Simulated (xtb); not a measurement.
## Property calculation of Si$_{3}$SbH$_{9}$

System: Si$_{3}$SbH$_{9}$, SMILES [SiH3][Sb]([SiH3])[SiH3].
Method: GFN2-xTB (xtb 6.7.1).

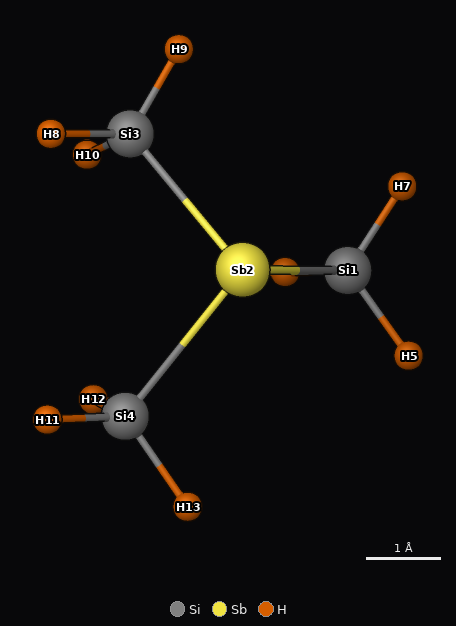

**Figure 1.** The input geometry (ball-and-stick view, seen at a tilt; atoms are numbered from 1 in the order of the input). Sticks mark near contacts.

Input file (mol.coord):
```
$coord
     -0.737352236568      3.636194001470     -1.841840464628  si
      1.535517749552     -0.513053083931     -1.926216736092  sb
      3.390282051146     -0.324494321490      2.363217792138  si
     -2.291823939150     -3.456558525789     -0.834030625104  si
     -2.416079101022      3.831321451920     -3.921937599048  h
     -2.347370548857      3.956990128934      0.584205051976  h
      1.033054690823      5.493543448402     -1.879404440533  h
      4.480952601783     -2.868814016782      2.816358999014  h
      5.327098261071      1.283112700264      2.302812696564  h
      1.297892248285      0.247693962059      4.305109806434  h
     -1.401946237885     -5.882231766346     -0.330828683460  h
     -3.702744486401     -2.188695915351      1.422829601288  h
     -4.111443114278     -3.256778569620     -2.974192704395  h
$end
```

Machine: 1 thread of Arm Neoverse N1, 98 GiB of memory available, shared host.

Launch command:
```bash
xtb --molden --fod --chrg 0 --gfn 2 -- mol.coord > mol.out 2> xtb.err
```

Output:
```
* xtb version 6.7.1
   ID    Z sym.   atoms
    1   14 si     1, 3, 4
    2   51 sb     2
    3    1 h      5-13

           -------------------------------------------------
          |                Calculation Setup                |
           -------------------------------------------------

          program call               : xtb --molden --fod --chrg 0 --gfn 2 -- mol.coord
          coordinate file            : mol.coord
          omp threads                :                     1

           -------------------------------------------------
          |                 G F N 2 - x T B                 |
           -------------------------------------------------

      * Hamiltonian:
        H0-scaling (s, p, d)           1.850000    2.230000    2.230000
        zeta-weighting                 0.500000
      * Dispersion:
        s8                             2.700000
        a1                             0.520000
        a2                             5.000000
        s9                             5.000000
      * Repulsion:
        kExp                           1.500000    1.000000
        rExp                           1.000000
      * Coulomb:
        alpha                          2.000000
        third order                    shell-resolved
        anisotropic                    true
        a3                             3.000000
        a5                             4.000000
        cn-shift                       1.200000
        cn-exp                         4.000000
        max-rad                        5.000000

          ...................................................
          :                      SETUP                      :
          :.................................................:
          :  # basis functions                  49          :
          :  # atomic orbitals                  45          :
          :  # shells                           21          :
          :  # electrons                        26          :
          :  max. iterations                   250          :
          :  Hamiltonian                  GFN2-xTB          :
          :  restarted?                      false          :
          :  GBSA solvation                  false          :
          :  PC potential                    false          :
          :  electronic temp.         5000.0000000     K    :
          :  accuracy                    1.0000000          :
          :  -> integral cutoff          0.2500000E+02      :
          :  -> integral neglect         0.1000000E-07      :
          :  -> SCF convergence          0.1000000E-05 Eh   :
          :  -> wf. convergence          0.1000000E-03 e    :
          :  Broyden damping             0.4000000          :
          :  net charge                          0          :
          :  unpaired electrons                  0          :
          ...................................................

 iter      E             dE          RMSdq      gap      omega  full diag
   1    -11.8405395 -0.118405E+02  0.736E+00    3.85       0.0  T
   2    -11.8828111 -0.422716E-01  0.568E+00    2.67       1.0  T
   3    -12.0385010 -0.155690E+00  0.410E+00    3.70       1.0  T
   4    -12.0731779 -0.346768E-01  0.197E+00    3.56       1.0  T
   5    -12.0805743 -0.739640E-02  0.542E-01    3.51       1.0  T
   6    -12.0806785 -0.104267E-03  0.299E-01    3.48       1.0  T
   7    -12.0807599 -0.813613E-04  0.195E-01    3.50       1.0  T
   8    -12.0807810 -0.211031E-04  0.106E-01    3.50       1.0  T
   9    -12.0807970 -0.159486E-04  0.373E-02    3.50       1.0  T
  10    -12.0807973 -0.294439E-06  0.282E-02    3.50       1.0  T
  11    -12.0807971  0.160516E-06  0.180E-02    3.50       1.5  T
  12    -12.0807978 -0.709656E-06  0.707E-03    3.50       3.9  T
  13    -12.0807979 -0.111464E-06  0.130E-03    3.50      21.4  T
  14    -12.0807979 -0.533704E-08  0.620E-04    3.50      44.7  T
  15    -12.0807979 -0.173804E-08  0.327E-04    3.50      84.8  T

   *** convergence criteria satisfied after 15 iterations ***

         #    Occupation            Energy/Eh            Energy/eV
      -------------------------------------------------------------
         1        2.0000           -0.7535896             -20.5062
       ...           ...                  ...                  ...
         7        1.9999           -0.4376231             -11.9083
         8        1.9998           -0.4299898             -11.7006
         9        1.9998           -0.4252737             -11.5723
        10        1.9997           -0.4232098             -11.5161
        11        1.9875           -0.3617983              -9.8450
        12        1.9857           -0.3595875              -9.7849
        13        1.9563           -0.3417261              -9.2988 (HOMO)
        14        0.0263           -0.2131498              -5.8001 (LUMO)
        15        0.0133           -0.2022143              -5.5025
        16        0.0118           -0.2003473              -5.4517
        17        0.0091           -0.1962028              -5.3390
        18        0.0051           -0.1871423              -5.0924
       ...           ...                  ...                  ...
        45                          1.3506969              36.7543
      -------------------------------------------------------------
                  HL-Gap            0.1285763 Eh            3.4987 eV
             Fermi-level           -0.2815196 Eh           -7.6605 eV

 SCC (total)                   0 d,  0 h,  0 min,  0.016 sec
 SCC setup                      ...        0 min,  0.000 sec (  0.667%)
 Dispersion                     ...        0 min,  0.000 sec (  0.330%)
 classical contributions        ...        0 min,  0.000 sec (  0.081%)
 integral evaluation            ...        0 min,  0.002 sec ( 11.781%)
 iterations                     ...        0 min,  0.010 sec ( 61.739%)
 molecular gradient             ...        0 min,  0.004 sec ( 24.638%)
 printout                       ...        0 min,  0.000 sec (  0.672%)

         :::::::::::::::::::::::::::::::::::::::::::::::::::::
         ::                     SUMMARY                     ::
         :::::::::::::::::::::::::::::::::::::::::::::::::::::
         :: total energy             -11.961250400275 Eh    ::
         :: gradient norm              0.162761470120 Eh/a0 ::
         :: HOMO-LUMO gap              3.498739591590 eV    ::
         ::.................................................::
         :: SCC energy               -12.080766130654 Eh    ::
         :: -> isotropic ES            0.019855610359 Eh    ::
         :: -> anisotropic ES          0.004550731789 Eh    ::
         :: -> anisotropic XC          0.007828657803 Eh    ::
         :: -> dispersion             -0.012170649911 Eh    ::
         :: repulsion energy           0.119515730378 Eh    ::
         :: add. restraining           0.000000000000 Eh    ::
         :: total charge              -0.000000000000 e     ::
         :::::::::::::::::::::::::::::::::::::::::::::::::::::

           -------------------------------------------------
          |                Property Printout                |
           -------------------------------------------------

    * Orbital Energies and Occupations

         #    Occupation            Energy/Eh            Energy/eV
      -------------------------------------------------------------
         1        2.0000           -0.7535896             -20.5062
         2        2.0000           -0.7004169             -19.0593
         3        2.0000           -0.6998723             -19.0445
         4        2.0000           -0.6178585             -16.8128
         5        1.9999           -0.4409294             -11.9983
         6        1.9999           -0.4391671             -11.9503
         7        1.9999           -0.4376231             -11.9083
         8        1.9998           -0.4299898             -11.7006
         9        1.9998           -0.4252737             -11.5723
        10        1.9997           -0.4232098             -11.5161
        11        1.9875           -0.3617983              -9.8450
        12        1.9857           -0.3595875              -9.7849
        13        1.9563           -0.3417261              -9.2988 (HOMO)
        14        0.0263           -0.2131498              -5.8001 (LUMO)
        15        0.0133           -0.2022143              -5.5025
        16        0.0118           -0.2003473              -5.4517
        17        0.0091           -0.1962028              -5.3390
        18        0.0051           -0.1871423              -5.0924
        19        0.0024           -0.1748028              -4.7566
        20        0.0013           -0.1649533              -4.4886
        21        0.0012           -0.1645854              -4.4786
        22        0.0008           -0.1566831              -4.2636
        23        0.0001           -0.1234565              -3.3594
        24        0.0000           -0.1125679              -3.0631
       ...           ...                  ...                  ...
        45                          1.3506969              36.7543
      -------------------------------------------------------------
                  HL-Gap            0.1285763 Eh            3.4987 eV
             Fermi-level           -0.2815196 Eh           -7.6605 eV

     #   Z          covCN         q      C6AA      α(0)
     1  14          3.675     0.392   100.016    19.162
     2  51          2.774    -0.177   395.890    37.887
     3  14          3.672     0.395    99.968    19.159
     4  14          3.614     0.402   100.354    19.230
     5   1          0.928    -0.111     5.974     3.822
     6   1          0.879    -0.138     7.108     4.174
     7   1          0.934    -0.101     5.577     3.692
     8   1          0.912    -0.133     6.877     4.102
     9   1          0.935    -0.093     5.316     3.605
    10   1          0.885    -0.126     6.600     4.021
    11   1          0.931    -0.079     4.878     3.454
    12   1          0.872    -0.124     6.507     3.994
    13   1          0.910    -0.109     5.883     3.794

 Mol. C6AA /au·bohr⁶  :       5151.499935
 Mol. C8AA /au·bohr⁸  :     286914.031144
 Mol. α(0) /au        :        130.095891

NFOD :     0.1429

 Loewdin FODpop      n(s)   n(p)   n(d)
     1      0.0229   0.000  0.014  0.009
     2      0.0518   0.001  0.046  0.005
     3      0.0245   0.000  0.014  0.010
     4      0.0352   0.000  0.024  0.011
     5      0.0007   0.001  0.000  0.000
     6      0.0015   0.001  0.000  0.000
     7      0.0006   0.001  0.000  0.000
     8      0.0008   0.001  0.000  0.000
     9      0.0005   0.001  0.000  0.000
    10      0.0015   0.002  0.000  0.000
    11      0.0006   0.001  0.000  0.000
    12      0.0015   0.001  0.000  0.000
    13      0.0008   0.001  0.000  0.000

Wiberg/Mayer (AO) data.
largest (>0.10) Wiberg bond orders for each atom

 ---------------------------------------------------------------------------
     #   Z sym  total        # sym  WBO       # sym  WBO       # sym  WBO
 ---------------------------------------------------------------------------
     1  14      3.648 --     7      0.908     5      0.903     2      0.897
                             6      0.877
     2  51      2.940 --     3      0.901     1      0.897     4      0.874
     3  14      3.649 --     9      0.912     2      0.901     8      0.900
                            10      0.874
     4  14      3.574 --    11      0.888    13      0.885     2      0.874
                            12      0.869
     5   1      0.986 --     1      0.903
     6   1      0.978 --     1      0.877
     7   1      0.988 --     1      0.908
     8   1      0.980 --     3      0.900
     9   1      0.990 --     3      0.912
    10   1      0.981 --     3      0.874
    11   1      0.992 --     4      0.888
    12   1      0.981 --     4      0.869
    13   1      0.986 --     4      0.885
 ---------------------------------------------------------------------------

Topologies differ in total number of bonds
Writing topology from bond orders to xtbtopo.mol

MOs/occ written to file <molden.input>

molecular dipole:
                 x           y           z       tot (Debye)
 q only:        0.106      -0.204      -0.197
   full:        0.066       0.005       0.224       0.595
molecular quadrupole (traceless):
                xx          xy          yy          xz          yz          zz
 q only:       -0.959       2.252       1.601       0.124       0.438      -0.642
  q+dip:       -0.652       2.721       2.259       0.755      -0.144      -1.607
   full:       -1.181       3.355       3.548       2.996      -0.899      -2.367

 cube_pthr     :   0.050
 cube_step     :   0.400
 cube_boundoffset     :   3.000
 non-zero P (%):   0.000   nmat:       0
 Grid Boundaries (x y z) :
   8.3270982610710007        8.4935434484020007        7.3051098064340003
  -7.1114431142779999       -8.8822317663459991       -6.9219375990480003
 Total # of points       61776
 writing fod.cub
 N    (numint) :  0.000
cpu  time for cube

           -------------------------------------------------
          | TOTAL ENERGY              -11.961250400275 Eh   |
          | GRADIENT NORM               0.162761470120 Eh/α |
          | HOMO-LUMO GAP               3.498739591590 eV   |
           -------------------------------------------------

------------------------------------------------------------------------
------------------------------------------------------------------------
 total:
 *  cpu-time:     0 d,  0 h,  0 min,  0.082 sec
 * ratio c/w:     1.000 speedup
 SCF:
 *  cpu-time:     0 d,  0 h,  0 min,  0.016 sec
 * ratio c/w:     1.000 speedup
```

Standard error:
```
normal termination of xtb
```

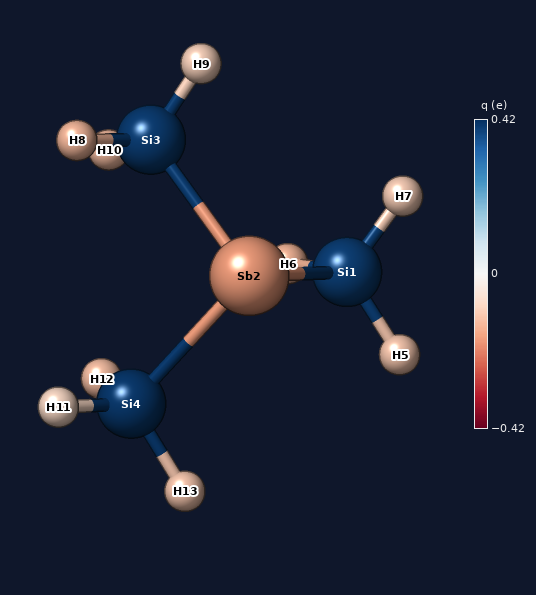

**Figure 2.** Mulliken charges, as the colour of each atom (ball-and-stick view, seen at a tilt; atoms are numbered from 1 in the order of the input). By element: Si +0.39 to +0.40, Sb −0.18 and H −0.14 to −0.08 e.

Summary:

```tsv
quantity	value
outcome	converged
electrons treated	26
total energy	−11.961250 hartree
dispersion energy	−0.012171 hartree
basis functions	49
HOMO	−9.30 eV
LUMO	−5.80 eV
dipole moment	0.59 D
peak memory	0.071 GiB
```
